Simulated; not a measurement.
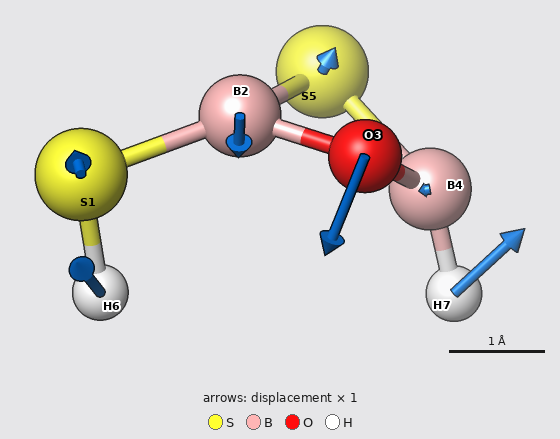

This is a relaxation of B2H2S2O (coarse preliminary run). The starting structure is drawn; blue arrows show the displacements, at their true length. The two geometries are superimposed by the best rigid fit.

Style: ball-and-stick. Shown at a tilt.

The start comes from a force field.

Computed with RKS PBE-D4/def2-SVP.

Input
```yaml
crystal:
  periodic: [false, false, false]
  atoms:
    - {symbol: S, position_ang: [-1.800500, 0.408900, 1.354600]}
    - {symbol: B, position_ang: [-0.056000, 0.041400, 0.960700]}
    - {symbol: O, position_ang: [0.564100, -1.111700, 0.317200]}
    - {symbol: B, position_ang: [1.261600, -0.466300, -0.858900]}
    - {symbol: S, position_ang: [1.337000, 1.039200, 0.199300]}
    - {symbol: H, position_ang: [-2.165100, 0.577000, -0.025700]}
    - {symbol: H, position_ang: [0.920200, -0.556400, -1.992900]}
basis:
  gaussian: {orbitals: def2-SVP}
hamiltonian: {xc: pbe, dispersion: d4}
relax: {f_tol: 0.03, max_steps: 200}
```

### Describe the change and its energy.

O3 moves most after the best rigid fit: 1.29 Å. By element the largest moves are O 1.29 Å, H 1.11 Å, B 0.63 Å, S 0.44 Å. Among the contacts that change: B2–B4 2.303 → 1.965 Å, O3–B4 1.512 → 1.400 Å, S1–H6 1.438 → 1.365 Å, B2–O3 1.459 → 1.407 Å. Bond angles that change, for instance: O3–B4–S5 85.5° → 103.9°, O3–B2–S5 85.7° → 103.1°, B2–O3–B4 101.6° → 88.9°. The energy falls by 262.7 kJ/mol in 11 geometry steps. The largest force component goes from 5 to 0.017 eV/Å.

A run of the calculation behind this (7 atoms in its input) needed 17 s of wall time on 2 threads of Arm Neoverse V2. Command: `dft run in.yaml --threads 2 --pin off --events-out ev --progress --plain --max-ram 4352MiB`. The host was shared, so the time is rough. The program was a development build.
